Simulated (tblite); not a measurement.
```xyz
8
charge 0, multiplicity 1
N     1.5440   -0.1562   -0.6822
C     0.7330    0.1477    0.2281
Si   -1.1270   -0.0995   -0.0473
H     2.5333   -0.0023   -0.4775
H     1.0541    0.5586    1.2003
H    -1.6039   -1.0000    1.0074
H    -1.7651    1.2097    0.1219
H    -1.3592   -0.6486   -1.3753
```

Work out the structure from the coordinates.

The molecule is CH₅NSi. SMILES: `[H]/N=C/[SiH3]`. It has no ring. Among its groups: imine, Si–H bond. The point group is Cs. Coordination: 1 N bent; 1 C trigonal planar; 1 Si tetrahedral.

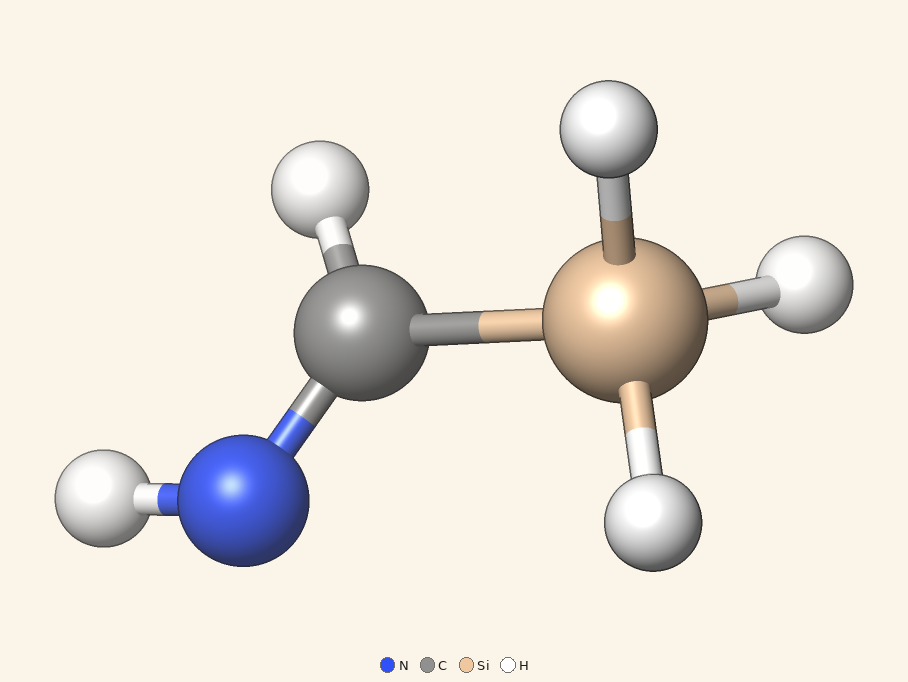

Figure made from data computed with tblite.

Time and hardware: the GFN2-xTB harmonic vibrations run behind this (8 atoms in its input) took 0.17 s on one thread of Arm Neoverse N1, with a peak memory of 0.18 GiB. The host was shared with other jobs.
